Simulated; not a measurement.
System: KPd₂Se₂I.

```
CELL_PARAMETERS angstrom
5.54830 0.00000 0.00000
0.00000 19.25901 0.00000
0.00000 0.00000 3.68598
ATOMIC_POSITIONS crystal
K 0.00000 0.50000 0.00000
K 0.50000 0.00000 0.00000
Pd 0.25000 0.25000 0.50000
Pd 0.75000 0.75000 0.50000
Pd 0.25000 0.75000 0.50000
Pd 0.75000 0.25000 0.50000
Se 0.00000 0.80582 0.00000
Se 0.50000 0.30582 0.00000
Se 0.00000 0.19418 0.00000
Se 0.50000 0.69418 0.00000
I 0.00000 0.00000 0.50000
I 0.50000 0.50000 0.50000
```

Space group Cmmm; a cell that goes back to a database of computed crystals (as listed there, or changed since), not necessarily the ambient phase; a generated structure, not necessarily the stable one.

The calculation used DFT PBE, scalar-relativistic, plane waves, PAW.

Predict the valence pseudo-density and electron localisation function between the atoms.

K–I (3.33 Å): the density is about 0.12 e/Å³ at the midpoint, with its minimum of 0.1 e/Å³ about 1.5 Å from K; the ELF peaks at about 0.75 in the valence shell of I, 1.3 Å from its nucleus, and drops to about 0.05 between the two atoms: no localised pair shows between them.

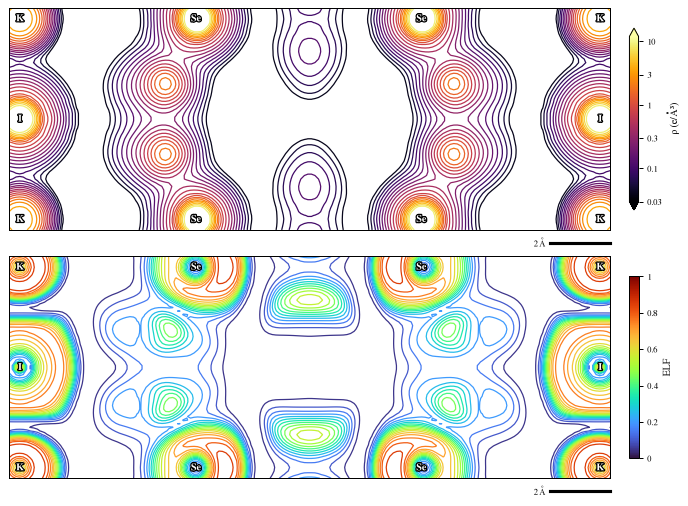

Computed valence pseudo-density and electron localisation function on the (101) plane of the conventional cell, in this order. Atoms just off the plane (Pd, 0.8 Å away) can leave unmarked features too.

Core electrons are frozen (PAW), and the valence fields are smoothed inside the atomic spheres.

The PBE cell relaxation behind this (6 atoms in its input) took 4.2 min of wall time on one thread of Intel Xeon 6975P-C (Granite Rapids), with a peak memory of 0.89 GiB. Launch command: `dft run input.yaml --threads 1 --pin off --max-ram 2560MiB --backend cpu --events-out ev --progress --plain --runs-dir out`. The host was shared, and the program was a development build.
